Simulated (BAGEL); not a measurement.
# HF/STO-3G (density fitting with qzvpp-jkfit) run of Al2H6O2 (SMILES [OH+]1[AlH2-][OH+][AlH2-]1)

What is the energy change on altering one bond length of Al2H6O2 at HF/STO-3G (density fitting with qzvpp-jkfit)? 

The calculation is run with BAGEL 1.2.2.

1 further run of the same task is left out (set aside as unsound or not needed).

## Step 1: The system as given

Al2H6O2 has 10 atoms, charge 0, and is taken as a singlet. SMILES: `[OH+]1[AlH2-][OH+][AlH2-]1`. Geometry: a GFN2-xTB relaxation, a rough one for these elements and not checked as a minimum.

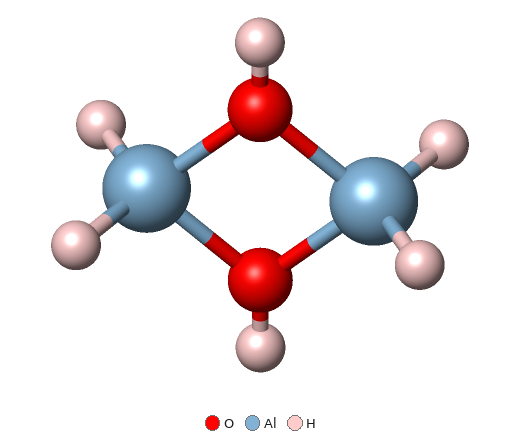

Viewed from a chosen angle; oxygen red, aluminium light blue, hydrogen pink.

## Step 2: The energy at HF/STO-3G (density fitting with qzvpp-jkfit)

calc.json

```json
{ "bagel": [

{
  "title": "molecule",
  "basis": "sto-3g",
  "df_basis": "qzvpp-jkfit",
  "angstrom": "true",
  "geometry": [
    { "atom": "O", "xyz": [   -1.076710,    0.440900,   -0.351400 ] },
    { "atom": "Al", "xyz": [   -0.608230,   -0.650350,    1.051430 ] },
    { "atom": "O", "xyz": [    1.076820,   -0.438400,    0.352780 ] },
    { "atom": "Al", "xyz": [    0.607800,    0.649950,   -1.052130 ] },
    { "atom": "H", "xyz": [   -1.925330,    0.785010,   -0.627960 ] },
    { "atom": "H", "xyz": [   -1.112080,   -2.080860,    0.795970 ] },
    { "atom": "H", "xyz": [   -0.728470,    0.113980,    2.380490 ] },
    { "atom": "H", "xyz": [    1.926010,   -0.781210,    0.629740 ] },
    { "atom": "H", "xyz": [    1.113600,    2.080480,   -0.800860 ] },
    { "atom": "H", "xyz": [    0.726610,   -0.119490,   -2.378070 ] }
  ]
},
{ "title": "hf", "charge": 0 },
{ "title": "print", "file": "orbitals.molden", "orbitals": "true" }

]}
```

Run with:

```sh
$ BAGEL_NUM_THREADS=1 BAGEL calc.json > calc.out
```

Log:

```text
* using 1 threads per process

  ===============================================================
  ===============================================================

  *** Geometry ***

  { "atom" : "O", "xyz" : [     -2.034687,      0.833180,     -0.664050 ] },
  { "atom" : "Al", "xyz" : [     -1.149388,     -1.228983,      1.986915 ] },
  { "atom" : "O", "xyz" : [      2.034895,     -0.828456,      0.666658 ] },
  { "atom" : "Al", "xyz" : [      1.148576,      1.228227,     -1.988238 ] },
  { "atom" : "H", "xyz" : [     -3.638346,      1.483454,     -1.186672 ] },
  { "atom" : "H", "xyz" : [     -2.101527,     -3.932256,      1.504165 ] },
  { "atom" : "H", "xyz" : [     -1.376609,      0.215391,      4.498474 ] },
  { "atom" : "H", "xyz" : [      3.639631,     -1.476273,      1.190036 ] },
  { "atom" : "H", "xyz" : [      2.104399,      3.931537,     -1.513406 ] },
  { "atom" : "H", "xyz" : [      1.373094,     -0.225803,     -4.493901 ] },

  Number of auxiliary basis functions:      518

  Since a DF basis is specified, we compute 2- and 3-index integrals:
    o Being stored without compression. Storage requirement is 0.005 GB

  Number of basis functions:       34
  Number of electrons      :       48

    * METHOD: MOLECULE                             0.18

  *** RHF ***

  === Nuclear Repulsion ===
   228.0237051127

      * DIIS with orbital gradients will be used.

  === RHF iteration (sto-3g) ===
      0       -629.32246889          0.01403493           0.03
      1       -629.39643902          0.00326936           0.03
      2       -629.40072260          0.00073997           0.02
      3       -629.40100548          0.00003836           0.02
      4       -629.40100611          0.00000828           0.03
      5       -629.40100615          0.00000108           0.03
      6       -629.40100615          0.00000015           0.03
      7       -629.40100615          0.00000002           0.03
      8       -629.40100615          0.00000000           0.03
    * SCF iteration converged.

    * Permanent dipole moment:
           (    0.000657,    -0.002962,     0.000314) a.u.

    * METHOD: HF                                   0.30

    * METHOD: PRINT                                0.00

  ===============================================================
```

Run time: 0.6 s. Hardware: 1 thread of Arm Neoverse V2, shared host.

## Step 3: The distorted shape

input.json

```json
{ "bagel" : [

{
  "title" : "molecule",
  "basis" : "sto-3g",
  "df_basis" : "qzvpp-jkfit",
  "angstrom" : "true",
  "geometry" : [
    { "atom" : "O", "xyz" : [   -0.949392,    0.389273,   -0.309908 ] },
    { "atom" : "Al", "xyz" : [   -0.480912,   -0.701977,    1.092922 ] },
    { "atom" : "O", "xyz" : [    1.204138,   -0.490027,    0.394272 ] },
    { "atom" : "Al", "xyz" : [    0.735118,    0.598323,   -1.010638 ] },
    { "atom" : "H", "xyz" : [   -1.925330,    0.785010,   -0.627960 ] },
    { "atom" : "H", "xyz" : [   -0.984762,   -2.132487,    0.837462 ] },
    { "atom" : "H", "xyz" : [   -0.601152,    0.062353,    2.421982 ] },
    { "atom" : "H", "xyz" : [    2.053328,   -0.832837,    0.671232 ] },
    { "atom" : "H", "xyz" : [    1.240918,    2.028853,   -0.759368 ] },
    { "atom" : "H", "xyz" : [    0.853928,   -0.171117,   -2.336578 ] }
  ]
},
{
  "title" : "hf",
  "charge" : 0
},
{
  "title" : "print",
  "file" : "orbitals.molden",
  "orbitals" : "true"
}

]}
```

Run with:

```sh
$ BAGEL_NUM_THREADS=1 BAGEL input.json > input.out
```

Log:

```text
* using 1 threads per process

  ===============================================================
  ===============================================================

  *** Geometry ***

  { "atom" : "O", "xyz" : [     -1.794091,      0.735619,     -0.585641 ] },
  { "atom" : "Al", "xyz" : [     -0.908792,     -1.326544,      2.065323 ] },
  { "atom" : "O", "xyz" : [      2.275491,     -0.926017,      0.745066 ] },
  { "atom" : "Al", "xyz" : [      1.389172,      1.130667,     -1.909829 ] },
  { "atom" : "H", "xyz" : [     -3.638346,      1.483454,     -1.186672 ] },
  { "atom" : "H", "xyz" : [     -1.860930,     -4.029816,      1.582574 ] },
  { "atom" : "H", "xyz" : [     -1.136013,      0.117830,      4.576883 ] },
  { "atom" : "H", "xyz" : [      3.880228,     -1.573834,      1.268445 ] },
  { "atom" : "H", "xyz" : [      2.344995,      3.833977,     -1.434998 ] },
  { "atom" : "H", "xyz" : [      1.613690,     -0.323364,     -4.415492 ] },

  Number of auxiliary basis functions:      518

  Since a DF basis is specified, we compute 2- and 3-index integrals:
    o Being stored without compression. Storage requirement is 0.005 GB

  Number of basis functions:       34
  Number of electrons      :       48

    * METHOD: MOLECULE                             0.18

  *** RHF ***

  === Nuclear Repulsion ===
   227.1307833953

      * DIIS with orbital gradients will be used.

  === RHF iteration (sto-3g) ===
      0       -629.29851502          0.01485877           0.03
      1       -629.37824130          0.00372550           0.03
      2       -629.38353250          0.00083795           0.03
      3       -629.38387966          0.00006241           0.03
      4       -629.38388122          0.00001620           0.03
      5       -629.38388134          0.00000323           0.03
      6       -629.38388134          0.00000048           0.03
      7       -629.38388134          0.00000007           0.02
      8       -629.38388134          0.00000001           0.02
    * SCF iteration converged.

    * Permanent dipole moment:
           (   -0.009115,     0.000994,    -0.002858) a.u.

    * METHOD: HF                                   0.31

    * METHOD: PRINT                                0.00

  ===============================================================
```

Run time: 0.62 s. Hardware: 1 thread of Arm Neoverse V2, shared host.

## Step 4: Summary of results

Level: HF/STO-3G (density fitting with qzvpp-jkfit).

```
                                                         quantity          value
                                        first shape: total energy  -629.40101 Eh
                                       first shape: dipole moment         0.01 D
                                         first shape: HOMO energy       -8.22 eV
                                         first shape: LUMO energy       12.01 eV
                                       first shape: HOMO–LUMO gap       20.23 eV
                                    distorted shape: total energy  -629.38388 Eh
                                   distorted shape: dipole moment         0.02 D
                                     distorted shape: HOMO energy       -8.20 eV
                                     distorted shape: LUMO energy       10.81 eV
                                   distorted shape: HOMO–LUMO gap       19.00 eV
energy change with the O1–H5 bond stretched from 0.957 to 1.100 Å       0.466 eV
```

What this shows: With the O1–H5 bond stretched from 0.957 to 1.100 Å the energy rises by 0.47 eV (10.7 kcal/mol). The first shape isn't relaxed at this level, so the change isn't measured from a minimum. The minimal basis adds a large error of its own.
